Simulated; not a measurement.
# Geometry relaxation, with input and output: C3H5Cl

The run: geometry relaxation of C3H5Cl, SMILES C=C(C)Cl. Method and program: PBE/def2-SVP, RKS.

The geometry comes from this level: PBE0-D4/def2-TZVP.

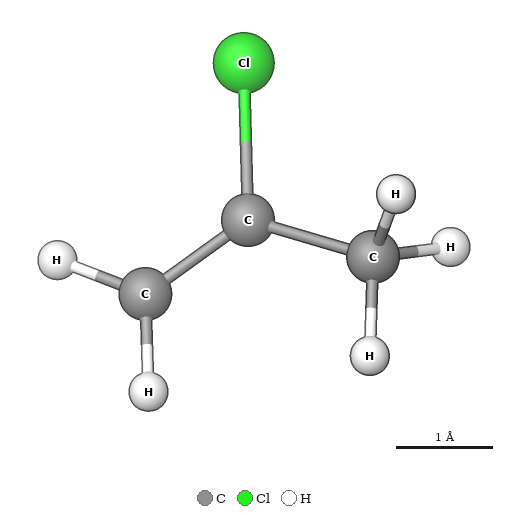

The starting structure (ball-and-stick view, seen at a tilt). Bond lengths as drawn: C–C 1.32 to 1.49 Å, C–Cl 1.74 Å and C–H 1.08 to 1.09 Å.

Input
```yaml
crystal:
  periodic: [false, false, false]
  atoms:
    - {symbol: C, position_ang: [-0.231310, 1.302260, -0.474160]}
    - {symbol: C, position_ang: [-0.190530, -0.019610, -0.427330]}
    - {symbol: C, position_ang: [0.323140, -0.847030, 0.695450]}
    - {symbol: Cl, position_ang: [-0.777200, -0.951810, -1.773520]}
    - {symbol: H, position_ang: [-0.621600, 1.834610, -1.330690]}
    - {symbol: H, position_ang: [0.135450, 1.878140, 0.367040]}
    - {symbol: H, position_ang: [-0.459760, -1.507750, 1.076110]}
    - {symbol: H, position_ang: [1.148070, -1.480680, 0.360190]}
    - {symbol: H, position_ang: [0.673750, -0.208140, 1.506920]}
basis:
  gaussian: {orbitals: def2-SVP}
hamiltonian: {xc: pbe}
relax: {f_tol: 0.002}
output: {orbitals: {seedname: orbitals}}
```

Command:
```bash
dft run run.yaml --threads 1 --pin off --max-ram 3480MiB --events-out events.jsonl --progress --plain --runs-dir runs
```

The program's output
```
The last accepted step is kept in runs//last_step.txt (removed where the run ends without a failure and the disk answers)
Functional definition: PBE
  name "PBE"
  parameter kappa = 0.804
  parameter beta = 0.06672455060314922
  exchange = pbe_x(kappa = kappa, mu = beta*pi^2/3)
  correlation = pbe_c(beta = beta)
959 factors; their error is unknown
mean field evaluation 1: about -15687.9778 eV, gradient 6.5e1 eV
mean field evaluation 2: about -15671.7751 eV, gradient 9.6e1 eV
mean field evaluation 4: about -15698.5660 eV, gradient 1.1e1 eV
mean field evaluation 8: about -15698.9232 eV, gradient 1.5e-1 eV
mean field evaluation 16: about -15698.8754 eV, gradient 9.6e-5 eV
mean field -15698.87537058 eV, -576.9230287890 hartree, gradient 3.6e-5 eV, S^2 0.000000; 0 other end points of the search recorded, 0 dependent functions left out
the calculation of the forces begins
reference -15698.87539874 eV, -576.9230298237 hartree; 20, 20 occupied and 65, 65 virtual orbitals, 959 factors
relax step   1: F+E_penalty+E_count = -15698.87537058 eV  Δ(F+E_penalty+E_count) = +0.000e0 eV  max|allowed force component| = 7.919e-1 eV/Å  Δτ_max = 0.0000 Å  (27 SCF iters, accepted)
these checks for a lower state are left out or cut short: starts, cluster_reference, orbital_swaps, neighbouring_geometries, increment
959 factors; their error is unknown
mean field -15698.91921927 eV, -576.9246401984 hartree, gradient 2.3e-5 eV, S^2 0.000000; 0 other end points of the search recorded, 0 dependent functions left out
the calculation of the forces begins
reference -15698.91924766 eV, -576.9246412419 hartree; 20, 20 occupied and 65, 65 virtual orbitals, 959 factors
relax step   2: F+E_penalty+E_count = -15698.91921927 eV  Δ(F+E_penalty+E_count) = -4.385e-2 eV  max|allowed force component| = 2.055e-1 eV/Å  Δτ_max = 0.0263 Å  (31 SCF iters, accepted)
these checks for a lower state are left out or cut short: starts, cluster_reference, orbital_swaps, neighbouring_geometries, increment
959 factors; their error is unknown
mean field evaluation 32: about -15698.9232 eV, gradient 2.4e-5 eV
mean field -15698.92320429 eV, -576.9247866454 hartree, gradient 2.4e-5 eV, S^2 0.000000; 0 other end points of the search recorded, 0 dependent functions left out
the calculation of the forces begins
reference -15698.92323277 eV, -576.9247876921 hartree; 20, 20 occupied and 65, 65 virtual orbitals, 959 factors
relax step   3: F+E_penalty+E_count = -15698.92320429 eV  Δ(F+E_penalty+E_count) = -3.985e-3 eV  max|allowed force component| = 8.171e-2 eV/Å  Δτ_max = 0.0083 Å  (32 SCF iters, accepted)
these checks for a lower state are left out or cut short: starts, cluster_reference, orbital_swaps, neighbouring_geometries, increment
959 factors; their error is unknown
mean field -15698.92337766 eV, -576.9247930165 hartree, gradient 1.9e-5 eV, S^2 0.000000; 0 other end points of the search recorded, 0 dependent functions left out
the calculation of the forces begins
reference -15698.92340615 eV, -576.9247940636 hartree; 20, 20 occupied and 65, 65 virtual orbitals, 959 factors
relax step   4: F+E_penalty+E_count = -15698.92337766 eV  Δ(F+E_penalty+E_count) = -1.734e-4 eV  max|allowed force component| = 3.581e-2 eV/Å  Δτ_max = 0.0017 Å  (23 SCF iters, accepted)
these checks for a lower state are left out or cut short: starts, cluster_reference, orbital_swaps, neighbouring_geometries, increment
959 factors; their error is unknown
mean field -15698.92341202 eV, -576.9247942793 hartree, gradient 1.5e-5 eV, S^2 0.000000; 0 other end points of the search recorded, 0 dependent functions left out
the calculation of the forces begins
reference -15698.92344053 eV, -576.9247953269 hartree; 20, 20 occupied and 65, 65 virtual orbitals, 959 factors
relax step   5: F+E_penalty+E_count = -15698.92341202 eV  Δ(F+E_penalty+E_count) = -3.436e-5 eV  max|allowed force component| = 5.145e-3 eV/Å  Δτ_max = 0.0020 Å  (23 SCF iters, accepted)
these checks for a lower state are left out or cut short: starts, cluster_reference, orbital_swaps, neighbouring_geometries, increment
959 factors; their error is unknown
mean field -15698.92341240 eV, -576.9247942931 hartree, gradient 7.6e-5 eV, S^2 0.000000; 0 other end points of the search recorded, 0 dependent functions left out
the calculation of the forces begins
reference -15698.92344090 eV, -576.9247953406 hartree; 20, 20 occupied and 65, 65 virtual orbitals, 959 factors
relax step   6: F+E_penalty+E_count = -15698.92341240 eV  Δ(F+E_penalty+E_count) = -3.740e-7 eV  max|allowed force component| = 5.064e-3 eV/Å  Δτ_max = 0.0004 Å  (18 SCF iters, accepted)
these checks for a lower state are left out or cut short: starts, cluster_reference, orbital_swaps, neighbouring_geometries, increment
959 factors; their error is unknown
mean field -15698.92341173 eV, -576.9247942685 hartree, gradient 1.2e-5 eV, S^2 0.000000; 0 other end points of the search recorded, 0 dependent functions left out
the calculation of the forces begins
reference -15698.92344023 eV, -576.9247953161 hartree; 20, 20 occupied and 65, 65 virtual orbitals, 959 factors
relax step   7: F+E_penalty+E_count = -15698.92341173 eV  Δ(F+E_penalty+E_count) = +6.690e-7 eV  max|allowed force component| = 8.934e-3 eV/Å  Δτ_max = 0.0020 Å  (22 SCF iters, rejected (line search))
these checks for a lower state are left out or cut short: starts, cluster_reference, orbital_swaps, neighbouring_geometries, increment
959 factors; their error is unknown
mean field -15698.92341768 eV, -576.9247944874 hartree, gradient 1.6e-5 eV, S^2 0.000000; 0 other end points of the search recorded, 0 dependent functions left out
the calculation of the forces begins
reference -15698.92344619 eV, -576.9247955350 hartree; 20, 20 occupied and 65, 65 virtual orbitals, 959 factors
relax step   8: F+E_penalty+E_count = -15698.92341768 eV  Δ(F+E_penalty+E_count) = -5.288e-6 eV  max|allowed force component| = 4.998e-4 eV/Å  Δτ_max = 0.0010 Å  (21 SCF iters, accepted)
959 factors; their error is unknown
mean field evaluation 64: about -15672.6111 eV, gradient 9.4e1 eV
```

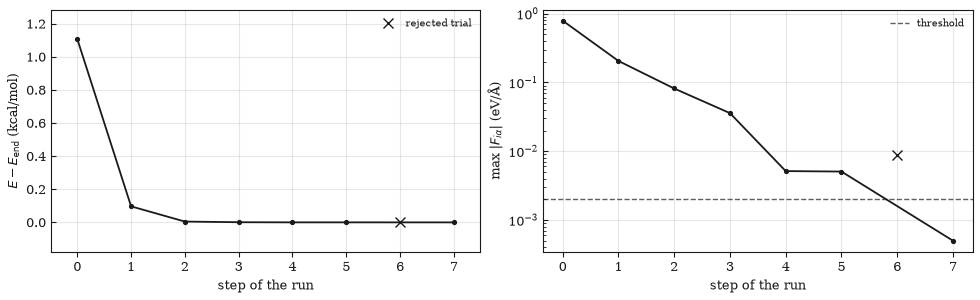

Progress of the relaxation, step by step (the first geometry is step 0 here and step 1 in the log).

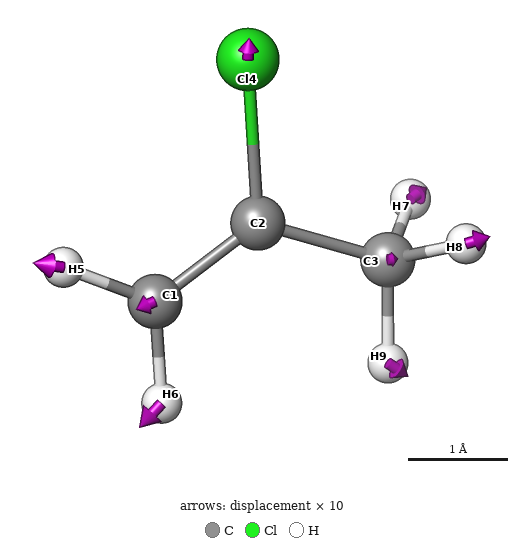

The starting structure with the displacements as pink arrows, magnified 10 times (ball-and-stick view, seen at a tilt). The two geometries are laid on each other by the best rigid fit. The largest moves after the best rigid fit, 0.035 Å, are those of H5 and H6. By element the largest moves are H 0.035 Å, Cl 0.023 Å, C 0.022 Å. Among the contacts that change: C2–Cl4 1.739 → 1.762 Å, C1–C2 1.323 → 1.344 Å, C1–H5 1.081 → 1.099 Å, C3–H7 1.093 → 1.110 Å. After 7 geometry steps the energy has fallen by 1.11 kcal/mol. Largest force component: 0.79 eV/Å at the start, 0.0005 eV/Å at the end. The line search rejected the trial step at point 6 (counted from 0) and went back. (Atoms are counted from 1 in the order of the input.)

```
mean field -15698.92341768 eV, -576.9247944874 hartree, gradient 1.6e-5 eV, S^2 0.000000; 1 other end points of the search recorded, 0 dependent functions left out
the calculation of the forces begins
reference -15698.92344619 eV, -576.9247955350 hartree; 20, 20 occupied and 65, 65 virtual orbitals, 959 factors
Total energy: -15698.92344619 eV, -576.9247955350 hartree
Atom 0 at    -0.234406     1.323246    -0.480014 Å, force    -0.000500     0.000116     0.000244 eV/Å
Atom 1 at    -0.190785    -0.019442    -0.428448 Å, force     0.000034    -0.000137    -0.000082 eV/Å
Atom 2 at     0.326068    -0.856316     0.701425 Å, force    -0.000148     0.000031     0.000084 eV/Å
Atom 3 at    -0.783767    -0.966442    -1.790325 Å, force     0.000248     0.000220     0.000182 eV/Å
Atom 4 at    -0.632566     1.857056    -1.353883 Å, force     0.000252    -0.000231    -0.000166 eV/Å
Atom 5 at     0.136705     1.912247     0.372342 Å, force     0.000047     0.000174    -0.000124 eV/Å
Atom 6 at    -0.467295    -1.529980     1.086953 Å, force     0.000099    -0.000010     0.000072 eV/Å
Atom 7 at     1.160829    -1.504048     0.361552 Å, force    -0.000208     0.000012    -0.000208 eV/Å
Atom 8 at     0.685228    -0.216330     1.530409 Å, force     0.000175    -0.000174    -0.000002 eV/Å
Dipole moment:     0.116782     0.067067     0.264135 e Å
```

Trajectory as extended XYZ (Å, eV, eV/Å), 8 frames, from step=1 to step=8
```
9
Properties=species:S:1:pos:R:3:forces:R:3 step=1 energy=-15698.87537
C    -0.2313    1.3023   -0.4742   -0.0093   0.7357   0.0047
C    -0.1905   -0.0196   -0.4273    0.0479  -0.7919   0.0819
C     0.3231   -0.8470    0.6955   -0.0594   0.1519  -0.1290
Cl   -0.7772   -0.9518   -1.7735   -0.1839  -0.3230  -0.4236
H    -0.6216    1.8346   -1.3307   -0.2243   0.3097  -0.4926
H     0.1354    1.8781    0.3670    0.2017   0.3410   0.4639
H    -0.4598   -1.5077    1.0761   -0.3823  -0.3632   0.2078
H     1.1481   -1.4807    0.3602    0.4200  -0.3504  -0.1491
H     0.6737   -0.2081    1.5069    0.1896   0.2901   0.4361
9
Properties=species:S:1:pos:R:3:forces:R:3 step=2 energy=-15698.91922
C    -0.2338    1.3173   -0.4789   -0.0003   0.1078   0.0040
C    -0.1921   -0.0218   -0.4307    0.0519  -0.0455   0.1125
C     0.3249   -0.8539    0.6991   -0.0173   0.0525  -0.0363
Cl   -0.7807   -0.9633   -1.7823   -0.0894  -0.1410  -0.2055
H    -0.6287    1.8545   -1.3464   -0.0608   0.0676  -0.1334
H     0.1365    1.9015    0.3712    0.0540   0.0818   0.1234
H    -0.4647   -1.5240    1.0842   -0.1080  -0.1031   0.0586
H     1.1574   -1.4973    0.3615    0.1181  -0.0995  -0.0425
H     0.6812   -0.2130    1.5224    0.0519   0.0792   0.1191
9
Properties=species:S:1:pos:R:3:forces:R:3 step=3 energy=-15698.92320
C    -0.2344    1.3219   -0.4801   -0.0050   0.0006  -0.0102
C    -0.1920   -0.0213   -0.4313    0.0343   0.0547   0.0817
C     0.3258   -0.8555    0.7010   -0.0043  -0.0097  -0.0127
Cl   -0.7834   -0.9667   -1.7894   -0.0244  -0.0375  -0.0565
H    -0.6319    1.8592   -1.3523   -0.0004  -0.0064  -0.0025
H     0.1373    1.9091    0.3732    0.0005  -0.0034   0.0013
H    -0.4669   -1.5294    1.0875   -0.0002  -0.0002   0.0004
H     1.1611   -1.5032    0.3622    0.0003  -0.0008   0.0005
H     0.6844   -0.2142    1.5291   -0.0008   0.0026  -0.0020
9
Properties=species:S:1:pos:R:3:forces:R:3 step=4 energy=-15698.92338
C    -0.2346    1.3227   -0.4798   -0.0039  -0.0046  -0.0108
C    -0.1918   -0.0204   -0.4299    0.0181   0.0213   0.0358
C     0.3260   -0.8559    0.7012   -0.0057  -0.0065  -0.0097
Cl   -0.7838   -0.9671   -1.7906   -0.0065  -0.0074  -0.0143
H    -0.6317    1.8585   -1.3531   -0.0003  -0.0046   0.0017
H     0.1368    1.9106    0.3732   -0.0004  -0.0028  -0.0007
H    -0.4670   -1.5297    1.0877    0.0021   0.0022  -0.0010
H     1.1610   -1.5038    0.3619   -0.0027   0.0026   0.0004
H     0.6850   -0.2149    1.5295   -0.0007  -0.0001  -0.0016
9
Properties=species:S:1:pos:R:3:forces:R:3 step=5 energy=-15698.92341
C    -0.2340    1.3232   -0.4802   -0.0046   0.0001  -0.0010
C    -0.1902   -0.0195   -0.4290   -0.0034  -0.0027   0.0051
C     0.3260   -0.8563    0.7014    0.0021   0.0005  -0.0043
Cl   -0.7837   -0.9667   -1.7906    0.0019   0.0027   0.0018
H    -0.6333    1.8574   -1.3533    0.0033  -0.0015  -0.0002
H     0.1368    1.9120    0.3725    0.0007  -0.0003  -0.0010
H    -0.4675   -1.5297    1.0871    0.0004   0.0019  -0.0013
H     1.1607   -1.5043    0.3619   -0.0007   0.0003   0.0008
H     0.6852   -0.2160    1.5302    0.0003  -0.0010   0.0001
9
Properties=species:S:1:pos:R:3:forces:R:3 step=6 energy=-15698.92341
C    -0.2340    1.3232   -0.4802   -0.0038  -0.0003  -0.0012
C    -0.1903   -0.0195   -0.4290   -0.0040  -0.0005   0.0051
C     0.3260   -0.8563    0.7014    0.0026  -0.0007  -0.0031
Cl   -0.7839   -0.9667   -1.7905    0.0017   0.0019   0.0011
H    -0.6333    1.8573   -1.3533    0.0031  -0.0011  -0.0005
H     0.1371    1.9120    0.3724    0.0004  -0.0002  -0.0007
H    -0.4675   -1.5299    1.0869    0.0007   0.0017  -0.0013
H     1.1610   -1.5041    0.3620   -0.0008   0.0000   0.0008
H     0.6849   -0.2160    1.5303    0.0002  -0.0008  -0.0002
9
Properties=species:S:1:pos:R:3:forces:R:3 step=7 energy=-15698.92341 accepted=F
C    -0.2351    1.3233   -0.4797    0.0045   0.0016   0.0000
C    -0.1914   -0.0193   -0.4278    0.0029  -0.0052  -0.0089
C     0.3261   -0.8564    0.7015   -0.0029   0.0018   0.0030
Cl   -0.7835   -0.9663   -1.7904    0.0000   0.0019   0.0037
H    -0.6317    1.8569   -1.3545   -0.0027   0.0001   0.0014
H     0.1366    1.9125    0.3723   -0.0016   0.0006   0.0006
H    -0.4671   -1.5302    1.0872    0.0002  -0.0008   0.0008
H     1.1607   -1.5040    0.3611   -0.0003   0.0006  -0.0010
H     0.6856   -0.2166    1.5304    0.0000  -0.0005   0.0005
9
Properties=species:S:1:pos:R:3:forces:R:3 step=8 energy=-15698.92342
C    -0.2344    1.3232   -0.4800   -0.0005   0.0001   0.0002
C    -0.1908   -0.0194   -0.4284    0.0000  -0.0001  -0.0001
C     0.3261   -0.8563    0.7014   -0.0001   0.0000   0.0001
Cl   -0.7838   -0.9664   -1.7903    0.0002   0.0002   0.0002
H    -0.6326    1.8571   -1.3539    0.0003  -0.0002  -0.0002
H     0.1367    1.9122    0.3723    0.0000   0.0002  -0.0001
H    -0.4673   -1.5300    1.0870    0.0001   0.0000   0.0001
H     1.1608   -1.5040    0.3616   -0.0002   0.0000  -0.0002
H     0.6852   -0.2163    1.5304    0.0002  -0.0002   0.0000
```

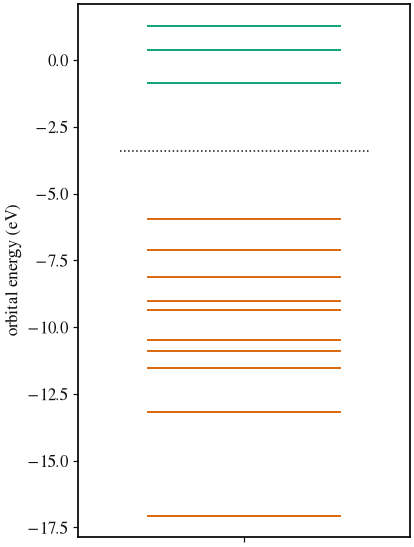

Orbital energies near the frontier; the dotted line parts filled from empty levels, and levels within 0.02 eV of each other stand side by side. Highest filled −5.95 eV, lowest empty −0.88 eV, 5.07 eV apart.

Summary

| quantity | value |
| --- | --- |
| outcome | converged |
| total energy | −576.924796 hartree |
| basis functions | 85 |
| largest force | 0.001 eV/Å |
| SCF solution under orbital rotations | stable |
| HOMO | −5.95 eV |
| LUMO | −0.88 eV |
| dipole moment | 1.42 D |
| hardware | 1 thread of Arm Neoverse V2, 24 GiB of memory available, shared host |
| wall time | 17 s |
| peak memory | 0.11 GiB |
